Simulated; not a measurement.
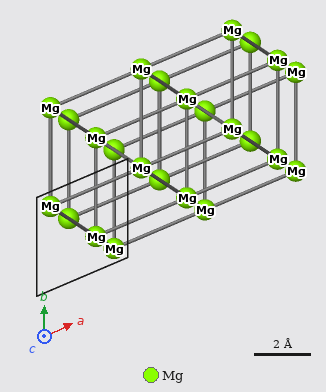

Crystalline Mg (built on the iodine_64 type) (coarse preliminary run), before the relaxation. The picture is a ball-and-stick view of the cell of the calculation, repeated 3 × 2 × 1 with one cell outlined, seen along the c axis.

Case: iodine type (Cmce, No. 64).

Theory: DFT r2SCAN, scalar-relativistic, plane waves, PAW.

Input file:
```yaml
crystal:
  lattice:
    - [2.9767141551, -1.967380341, 0.0]
    - [2.9767141551, 1.967380341, 0.0]
    - [0.0, 0.0, 8.0254347173]
  atoms:
    - { symbol: Mg, position: [0.85, 0.15, 0.117] }
    - { symbol: Mg, position: [0.65, 0.35, 0.617] }
    - { symbol: Mg, position: [0.15, 0.85, 0.883] }
    - { symbol: Mg, position: [0.35, 0.65, 0.383] }
basis:
  ecutwfc: 500
kpoints:
  mp_grid: { grid: [6, 6, 2] }
hamiltonian:
  xc: r2scan
scf:
  occupations: { method: gaussian, width: 0.1 }
  lower_state_search: "off"
output:
  forces: true
  stress: true
  eigenvalues: true
relax:
  adjacent_minimum: "off"
  f_tol: 0.04
  max_steps: 70
  cell: { stress_tol: 0.4 }
```

Predict the outcome.

Over 10 accepted moves (11 points after the start) the energy falls by 3.180 eV per cell of the calculation. The largest force component goes from 2.8 to 0.00067 eV/Å. The pressure goes from 6.57 to −0.06 GPa. At 1 point the geometry stayed and the basis and grid were re-selected for the new cell (energy shift of 0.2 meV per cell of the calculation at most each time). The largest moves relative to the cell, 0.46 Å, are those of Mg1, Mg2, Mg3 and Mg4. Mg4 goes roughly along [−1 1 0]. Cell: a = b 3.568 → 3.271 Å (−8.3 %), c 8.025 → 8.488 Å (+5.8 %), γ 66.9° → 87.8°. Volume −3.5 %. Among the contacts that change: Mg1–Mg3 2.218 → 3.106 Å, Mg1–Mg4 3.663 → 3.171 Å, Mg1–Mg3 (another image) 3.606 → 3.172 Å, Mg1–Mg1 3.568 → 3.271 Å. Among the angles between lasting bonds that change: Mg3–Mg1–Mg4 105.2° → 86.2°, Mg3–Mg1–Mg4 167.0° → 180.0°, Mg3–Mg1–Mg4 169.5° → 180.0°. The space group (tolerance 0.01 Å) goes from Cmce (No. 64) to Fmmm (No. 69).

Step by step:

```
step  E − E(0), meV/atom  largest force component, eV/Å  pressure, GPa  volume, Å³/atom                      note
   0                0.00                         2.8404           6.57           23.500                          
   1             -391.57                         1.4423           4.15           22.650                          
   2             -626.63                         0.6654           1.75           22.494                          
   3             -730.27                         0.3243           1.33           22.144                          
   4             -777.37                         0.0870           1.50           21.959                          
   5             -785.91                         0.0026           0.74           22.309                          
   6             -791.16                         0.0653          -0.30           22.901                          
   7             -792.16                         0.0353          -0.53           22.916                          
   8             -794.30                         0.0004           0.18           22.510                          
   9             -794.79                         0.0001           0.07           22.617                          
  10             -795.03                         0.0007          -0.05           22.687                          
  11             -795.08                         0.0007          -0.06           22.687  same geometry, new basis
```

Final geometry:

```
CELL_PARAMETERS angstrom
2.35680 -2.26811 0.00000
2.35680 2.26811 0.00000
0.00000 0.00000 8.48841
ATOMIC_POSITIONS crystal
Mg 0.75002 0.24998 0.12501
Mg 0.74998 0.25002 0.62501
Mg 0.24998 0.75002 0.87499
Mg 0.25002 0.74998 0.37499
```

The end point in the same view:

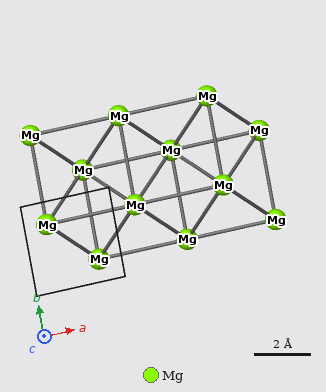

Limits of the set-up: the k-point mesh is coarse for a cell with partly filled bands.

Timing: the r2SCAN cell relaxation behind this (4 atoms in its input) needed 71 s (wall time) on one thread (processor not recorded). The program was a development build.
